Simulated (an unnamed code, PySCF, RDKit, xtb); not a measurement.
# Solving CaCPF, step by step, part 2 of 2

Task: start from the formula CaCPF, draw up candidate structures, narrow them down in stages, and characterise the one that lies lowest at 298.15 K.

xtb, the unnamed code and PySCF; isolated molecules. The steps go on from the part before.

**13. Frequencies after a tight-binding relaxation (GFN2-xTB)**

The input, start.xyz:

```xyz
4
c128a
C     -0.865213     0.353750     0.828570
Ca    -2.898767     1.076301    -0.127163
F     -4.537039     0.676537    -1.125466
P      0.499209    -0.050670     1.488516
```

On the command line:

```
$ xtb start.xyz --gfn 2 --ohess tight
```

The program printed, cut to the lines that bear on the results:

```text
* xtb version 6.7.1
[...]
          :  # basis functions                  28          :
[...]
          :  # electrons                        18          :
[...]
          :  Hamiltonian                  GFN2-xTB          :
[...]
          :  net charge                          0          :
          :  unpaired electrons                  0          :
[...]
   *** convergence criteria satisfied after 40 iterations ***
[...]
   *** GEOMETRY OPTIMIZATION CONVERGED AFTER 14 ITERATIONS ***
[...]
   *** convergence criteria satisfied after 3 iterations ***
[...]
         ::                     SUMMARY                     ::
         :::::::::::::::::::::::::::::::::::::::::::::::::::::
         :: total energy              -9.827299194950 Eh    ::
         :: gradient norm              0.000196792155 Eh/a0 ::
         :: HOMO-LUMO gap              2.671667293574 eV    ::
         ::.................................................::
         :: SCC energy                -9.906189660053 Eh    ::
         :: -> isotropic ES            0.100453635654 Eh    ::
         :: -> anisotropic ES          0.002205825057 Eh    ::
         :: -> anisotropic XC          0.000473022967 Eh    ::
         :: -> dispersion             -0.002268446582 Eh    ::
         :: repulsion energy           0.078890465103 Eh    ::
         :: add. restraining           0.000000000000 Eh    ::
         :: total charge              -0.000000000000 e     ::
         :::::::::::::::::::::::::::::::::::::::::::::::::::::
[...]
         9        2.0000           -0.3888406             -10.5809 (HOMO)
        10                         -0.2906588              -7.9092 (LUMO)
[...]
     #   Z          covCN         q      C6AA      α(0)
     1   6          1.698    -0.179    36.669     9.808
     2  20          1.567     0.588   212.232    37.873
     3   9          0.606    -0.500    14.899     4.553
     4  15          1.121     0.091   182.276    25.097
[...]
molecular dipole:
                 x           y           z       tot (Debye)
 q only:        0.962       1.117       0.792
   full:        0.120       2.130       0.562       5.606
molecular quadrupole (traceless):
[...]
          | TOTAL ENERGY               -9.827299194924 Eh   |
          | TOTAL ENTHALPY             -9.814806991837 Eh   |
          | TOTAL FREE ENERGY          -9.852293388626 Eh   |
          | GRADIENT NORM               0.000196959936 Eh/α |
[...]
```

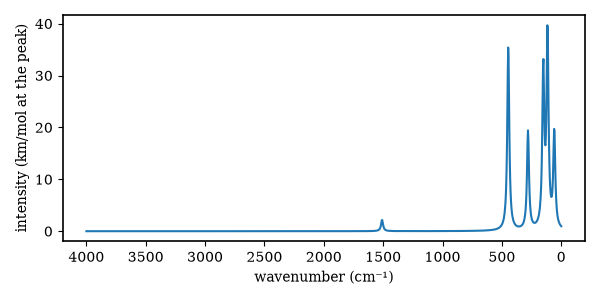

Harmonic infrared spectrum, unscaled, lines broadened by 10 cm⁻¹.

**14. Electronic excitations (TD-CAM-B3LYP/def2-SVPD)**

An in-house driver calls PySCF's response routines at TD-CAM-B3LYP/def2-SVPD; it has no typed input.

The program printed:

```text
coarse grid: 6224 points
cycle   1  E = -1156.4560771688  dE = -3.286e-02  |g| = 7.621e-01  |ddm| = 3.145e+00
cycle   2  E = -1156.2385113386  dE =  2.176e-01  |g| = 1.374e+00  |ddm| = 1.488e+00
cycle   3  E = -1156.5822440096  dE = -3.437e-01  |g| = 3.745e-02  |ddm| = 8.700e-01
cycle   4  E = -1156.5829330674  dE = -6.891e-04  |g| = 2.116e-02  |ddm| = 1.181e-01
cycle   5  E = -1156.5830855729  dE = -1.525e-04  |g| = 1.295e-02  |ddm| = 4.971e-02
cycle   6  E = -1156.5831354715  dE = -4.990e-05  |g| = 4.904e-03  |ddm| = 1.831e-02
cycle   7  E = -1156.5831483073  dE = -1.284e-05  |g| = 7.093e-04  |ddm| = 1.228e-02
cycle   8  E = -1156.5831486974  dE = -3.900e-07  |g| = 1.601e-04  |ddm| = 2.751e-03
final grid: 47816 points
cycle   9  E = -1156.6297857116  dE = -1.962e-05  |g| = 1.164e-03  |ddm| = 1.255e-02
cycle  10  E = -1156.6297857514  dE = -3.978e-08  |g| = 1.039e-03  |ddm| = 2.099e-03
cycle  11  E = -1156.6297859451  dE = -1.937e-07  |g| = 6.253e-04  |ddm| = 1.553e-03
cycle  12  E = -1156.6297860613  dE = -1.162e-07  |g| = 6.625e-05  |ddm| = 6.208e-04
cycle  13  E = -1156.6297860626  dE = -1.275e-09  |g| = 3.180e-05  |ddm| = 1.169e-04
cycle  14  E = -1156.6297860628  dE = -1.796e-10  |g| = 1.008e-05  |ddm| = 2.716e-05
converged SCF energy = -1156.6297860628

Static polarisability (au): isotropic 60.701, principal 45.138 46.250 90.715

Singlet excitations
state   eV       nm        f      main configurations
  1   3.8936    318.4   0.00007   H->L+1 0.35, H-1->L+2 0.34, H->L+3 0.16
  2   4.2173    294.0   0.00084   H->L+2 0.37, H-1->L+1 0.33, H-1->L+3 0.13
  3   4.2178    294.0   0.00091   H-1->L+2 0.39, H->L+1 0.30, H->L+3 0.12
  4   4.4027    281.6   0.01710   H->L 0.90
  5   4.4084    281.2   0.01726   H-1->L 0.89
  6   4.7314    262.0   0.04176   H-2->L 0.92
  7   4.9312    251.4   0.00053   H-2->L+1 0.69, H-2->L+3 0.27
  8   4.9728    249.3   0.00368   H-2->L+2 0.81, H-2->L+4 0.10

Triplet excitations (Tamm-Dancoff, eV): 3.0453 3.4127 3.4132
```

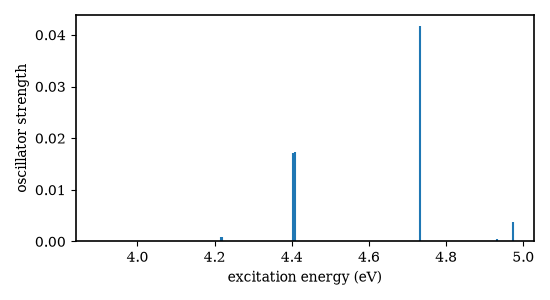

Vertical excitations as sticks.

The roots found:

| excited state | energy (eV) | strength |
| --- | --- | --- |
| 1 | 3.894 | 0.0001 |
| 2 | 4.217 | 0.0008 |
| 3 | 4.218 | 0.0009 |
| 4 | 4.403 | 0.0171 |
| 5 | 4.408 | 0.0173 |
| 6 | 4.731 | 0.0418 |
| 7 | 4.931 | 0.0005 |
| 8 | 4.973 | 0.0037 |

**15. NMR shieldings (GIAO PBE0/pcSseg-1)**

An in-house driver calls PySCF's response routines at GIAO PBE0/pcSseg-1; it has no typed input.

The program printed:

```text
coarse grid: 6224 points
cycle   1  E = -1156.1986841613  dE =  5.274e-02  |g| = 8.735e-01  |ddm| = 2.828e+00
cycle   2  E = -1155.5304151471  dE =  6.683e-01  |g| = 1.964e+00  |ddm| = 1.747e+00
cycle   3  E = -1156.3528569849  dE = -8.224e-01  |g| = 1.120e-01  |ddm| = 1.376e+00
cycle   4  E = -1156.3522788542  dE =  5.781e-04  |g| = 1.276e-01  |ddm| = 2.434e-01
cycle   5  E = -1156.3566873688  dE = -4.409e-03  |g| = 4.524e-02  |ddm| = 1.383e-01
cycle   6  E = -1156.3571923338  dE = -5.050e-04  |g| = 5.912e-03  |ddm| = 3.500e-02
cycle   7  E = -1156.3572007445  dE = -8.411e-06  |g| = 1.348e-03  |ddm| = 6.496e-03
final grid: 47816 points
cycle   8  E = -1156.3723848724  dE = -1.169e-05  |g| = 5.757e-03  |ddm| = 1.051e-02
cycle   9  E = -1156.3723211302  dE =  6.374e-05  |g| = 1.554e-02  |ddm| = 1.658e-02
cycle  10  E = -1156.3723937980  dE = -7.267e-05  |g| = 8.022e-04  |ddm| = 1.326e-02
cycle  11  E = -1156.3723939622  dE = -1.642e-07  |g| = 1.105e-04  |ddm| = 9.240e-04
cycle  12  E = -1156.3723939653  dE = -3.110e-09  |g| = 3.503e-05  |ddm| = 1.612e-04
cycle  13  E = -1156.3723939657  dE = -3.158e-10  |g| = 9.977e-06  |ddm| = 3.876e-05
converged SCF energy = -1156.3723939657

GIAO shielding tensors (ppm)
atom      isotropic    diamagn.    paramagn.     s11        s22        s33       span
  0 C     -102.172     266.188    -368.360   -296.020   -295.466    284.970    580.991
  1 Ca    1097.407    1416.398    -318.990    929.151    967.329   1395.742    466.591
  2 F       59.944     478.584    -418.640   -161.695   -140.132    481.658    643.353
  3 P       70.965     970.859    -899.893   -376.667   -376.522    966.086   1342.753
```

Isotropic shieldings, averaged over atoms that the bond graph makes equivalent (absolute, not shifts):

| atoms | shielding (ppm) |
| --- | --- |
| C1 | -102.2 |
| Ca2 | 1097.4 |
| F3 | 59.9 |
| P4 | 71.0 |

**16. The cation at the same geometry (PBE0/def2-TZVPD)**

The input, input.yaml:

```yaml
crystal:
  periodic: [false, false, false]
  atoms:
    - {symbol: C, position_ang: [-0.865213, 0.353750, 0.828570]}
    - {symbol: Ca, position_ang: [-2.898767, 1.076301, -0.127163]}
    - {symbol: F, position_ang: [-4.537039, 0.676537, -1.125466]}
    - {symbol: P, position_ang: [0.499209, -0.050670, 1.488516]}
basis:
  gaussian: {orbitals: def2-TZVPD}
magnetization: {spin_polarized: true, initial_magnetization: 1}
hamiltonian: {xc: pbe0}
total_charge: 1
```

On the command line:

```
$ dft run input.yaml --threads 1 --pin off --max-ram 2610MiB --events-out events.jsonl --progress --plain --runs-dir runs
```

The program printed, cut to the lines that bear on the results:

```text
Warning: RAYON_NUM_THREADS=1 ignored (pool sized by the plan → 1); use --threads N
[... 2 set-up lines as earlier in the session ...]
[...]
1062 factors; their error is unknown
[...]
mean field -31461.92607148 eV, -1156.2044574675 hartree, gradient 5.8e-6 eV, S^2 0.756486; 8 other end points of the search recorded, 0 dependent functions left out
reference -31461.92610771 eV, -1156.2044587991 hartree; 25, 24 occupied and 131, 132 virtual orbitals, 1062 factors
Total energy: -31461.92610771 eV, -1156.2044587991 hartree
```

Wall time 2.3 min (1 thread of Arm Neoverse V1, shared host); peak memory 0.57 GiB.

Difference from the parent: 9.15 eV.

**17. The anion at the same geometry (PBE0/def2-TZVPD)**

input.yaml: that of step 16 with these lines changed.

```diff
@@ -8,5 +8,11 @@
 basis:
-  gaussian: {orbitals: def2-TZVPD}
-magnetization: {spin_polarized: true, initial_magnetization: 1}
-hamiltonian: {xc: pbe0}
-total_charge: 1
+  gaussian:
+    orbitals: def2-TZVPD
+total_charge: -1
+magnetization:
+  spin_polarized: true
+  initial_magnetization: 1
+hamiltonian:
+  xc: pbe0
+scf:
+  lower_state_search: "off"
```

On the command line:

```
$ dft run input.yaml --threads 1 --pin off --max-ram 2610MiB --events-out events.jsonl --progress --plain --runs-dir runs
```

The program printed, cut to the lines that bear on the results:

```text
Warning: RAYON_NUM_THREADS=1 ignored (pool sized by the plan → 1); use --threads N
[... 2 set-up lines as earlier in the session ...]
[...]
1062 factors; their error is unknown
[...]
mean field -31471.78156655 eV, -1156.5666402309 hartree, gradient 7.2e-6 eV, S^2 0.750250; 0 other end points of the search recorded, 0 dependent functions left out
reference -31471.78160082 eV, -1156.5666414904 hartree; 26, 25 occupied and 130, 131 virtual orbitals, 1062 factors
Total energy: -31471.78160082 eV, -1156.5666414904 hartree
Checks for a lower state left out: stability, starts, cluster_reference, orbital_swaps, neighbouring_geometries, increment
```

Run time: 7.8 s. Hardware: 1 thread of Arm Neoverse V1, shared host.

Parent less the species with the added electron: 0.71 eV.

**18. The triplet at the same geometry (PBE0/def2-TZVPD)**

input.yaml: that of step 17 with these lines changed.

```diff
@@ -10,9 +10,6 @@
     orbitals: def2-TZVPD
-total_charge: -1
 magnetization:
   spin_polarized: true
-  initial_magnetization: 1
+  initial_magnetization: 2
 hamiltonian:
   xc: pbe0
-scf:
-  lower_state_search: "off"
```

On the command line:

```
$ dft run input.yaml --threads 1 --pin off --max-ram 2610MiB --events-out events.jsonl --progress --plain --runs-dir runs
```

The program printed:

```text
Warning: RAYON_NUM_THREADS=1 ignored (pool sized by the plan → 1); use --threads N
[... 2 set-up lines as earlier in the session ...]
  parameter a = 0.25
  parameter kappa = 0.804
  parameter beta = 0.06672455060314922
  exchange = (1 - a)*pbe_x(kappa = kappa, mu = beta*pi^2/3) + a*exact_x
  correlation = pbe_c(beta = beta)
1062 factors; their error is unknown
mean field evaluation 1: about -31454.6374 eV, gradient 5.3e1 eV
mean field evaluation 2: about -31401.5664 eV, gradient 1.1e2 eV
mean field evaluation 4: about -31466.4904 eV, gradient 1.1e1 eV
mean field evaluation 8: about -31467.2016 eV, gradient 2.7e-1 eV
mean field evaluation 16: about -31467.1992 eV, gradient 8.7e-2 eV
mean field evaluation 32: about -31467.9233 eV, gradient 5.9e-3 eV
mean field evaluation 64: about -31467.9154 eV, gradient 1.7e-1 eV
mean field -31467.92332660 eV, -1156.4248525279 hartree, gradient 9.0e-6 eV, S^2 2.010481; 5 other end points of the search recorded, 0 dependent functions left out
reference -31467.92337068 eV, -1156.4248541481 hartree; 26, 24 occupied and 130, 132 virtual orbitals, 1062 factors
Total energy: -31467.92337068 eV, -1156.4248541481 hartree
```

Wall time 87 s (1 thread of Arm Neoverse V1, shared host); peak memory 0.58 GiB.

It lies 3.15 eV above the singlet.

**19. Stability of the closed-shell solution (PBE0/def2-SVP)**

The input, job.py:

```python
from pyscf import gto, dft

mol = gto.M(
    atom=[
    ('C', (-0.865213, 0.353750, 0.828570)),
    ('Ca', (-2.898767, 1.076301, -0.127163)),
    ('F', (-4.537039, 0.676537, -1.125466)),
    ('P', (0.499209, -0.050670, 1.488516)),
],
    verbose=3,
    basis='def2-svp',
    max_memory=1860,
    spin=0,
)

mf = dft.RKS(mol)
mf.xc = 'pbe0'
mf = mf.density_fit(auxbasis='def2-universal-jkfit')
mf.grids.level = 3
mf.max_cycle = 100
mf.kernel()
if not mf.converged:
    mf = mf.newton().run(mf.mo_coeff, mf.mo_occ)

energy = mf.e_tot
print('E = %.10f Eh' % energy)
mo_i, mo_e, stable_i, stable_e = mf.stability(internal=True, external=True, return_status=True)
print('stable: internal', stable_i, 'external', stable_e)
```

On the command line:

```
$ OMP_NUM_THREADS=1 python job.py
```

The program printed:

```text
converged SCF energy = -1156.17025558474
E = -1156.1702555847 Eh
<class 'pyscf.df.df_jk.DFRKS'> wavefunction is stable in the internal stability analysis
<class 'pyscf.df.df_jk.DFRKS'> wavefunction is stable in the real -> complex stability analysis
<class 'pyscf.df.df_jk.DFRKS'> wavefunction is stable in the RHF/RKS -> UHF/UKS stability analysis
stable: internal True external True
```

**20. Summary of results**

The summary covers parts 1 to 2.

| quantity | value |
| --- | --- |
| lowest structure found | [F][Ca][C]#P, singlet, Cs |
| next finalist | [F][Ca]1[C][P]1 ‡, triplet, 67.3 kcal/mol higher in G |
| share at equilibrium, among the finalists | 100.0 % |
| funnel | 7 starts, 3 minima at GFN2-xTB, 6 screening runs, 3 relaxed, 2 ranked |
| harmonic wavenumbers, lowest and highest (PBE0-D3(BJ)/def2-SVP) | 49 and 1387 cm⁻¹ |
| rotational constants, same geometry | 2.079, 0.03579, 0.03518 cm⁻¹ |
| dipole moment (PBE0/def2-TZVPD) | 3.85 D |
| HOMO energy (PBE0/def2-TZVPD) | -6.96 eV |
| LUMO energy (PBE0/def2-TZVPD) | -1.80 eV |
| HOMO–LUMO gap (PBE0/def2-TZVPD) | 5.16 eV |
| lowest excitation (TD-CAM-B3LYP/def2-SVPD) | 3.89 eV (f = 0.000) |
| lowest triplet excitation, same level, Tamm-Dancoff | 3.05 eV |
| vertical ionisation energy | 9.15 eV |
| vertical electron affinity | 0.71 eV |
| vertical triplet less singlet | +3.15 eV |

What this shows: The lowest structure found is `[F][Ca][C]#P`. Among the finalists first place is clear (67.3 kcal/mol); structures outside the list aren't covered. r2SCAN-D4/def2-SVP, PBE0-D3(BJ)/def2-SVP, HF/def2-TZVPP and MP2/def2-TZVPP already put its bonding pattern lowest among the structures in one piece. A large T1 diagnostic among the finalists warns that one reference determinant may not suffice. It concerns: the finalist [F][Ca]1[C][P]1 ‡ (triplet). The search is not exhaustive (a finite list of starts, one conformer a finalist), so a lower isomer can't be ruled out. Bonds to the alkali or alkaline-earth atom are largely ionic, and its place along soft bends is ill-defined.

‡ marks the bonded skeleton alone, with all bonds drawn single: no Lewis structure was assigned that passes a check against the bond lengths.
